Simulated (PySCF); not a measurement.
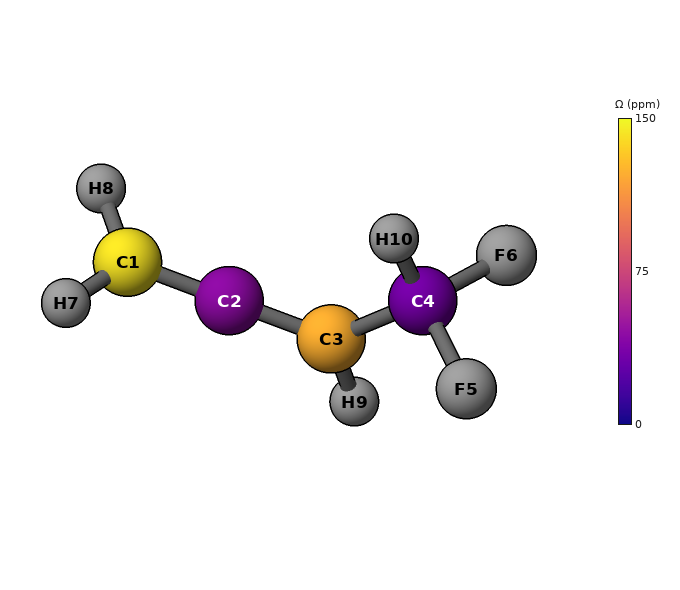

The C atoms are coloured by the span of their shielding tensor. The computed structure is the end point of a PBE0-D3(BJ)/def2-SVP optimisation. No frequency run is at hand to confirm it as a minimum. Properties computed with GIAO KT3/pcSseg-2 NMR shielding, non-relativistic, gas phase (PySCF 2.14.0). Principal shieldings σ11 ≤ σ22 ≤ σ33, span Ω = σ33 − σ11, skew κ = 3(σiso − σ22)/Ω.

**Which C atom has the most anisotropic shielding?**

C1, with a span of 143 ppm.

Give the shielding tensors of the C atoms.

```tsv
atom	σ11	σ22	σ33	σiso	Ω	κ
C1	22.0	128.6	164.8	105.1	142.8	−0.49
C2	−47.7	−42.9	−3.5	−31.4	44.2	0.78
C3	19.2	114.7	142.6	92.2	123.3	−0.55
C4	40.5	63.0	75.2	59.6	34.7	−0.30
```

Shieldings and span in ppm.

Time and hardware: the KT3/pcSseg-2 NMR shielding run behind this (10 atoms in its input) needed 53 s on one thread of Arm Neoverse N1, with a peak memory of 0.8 GiB. The host was shared, so the time is rough.
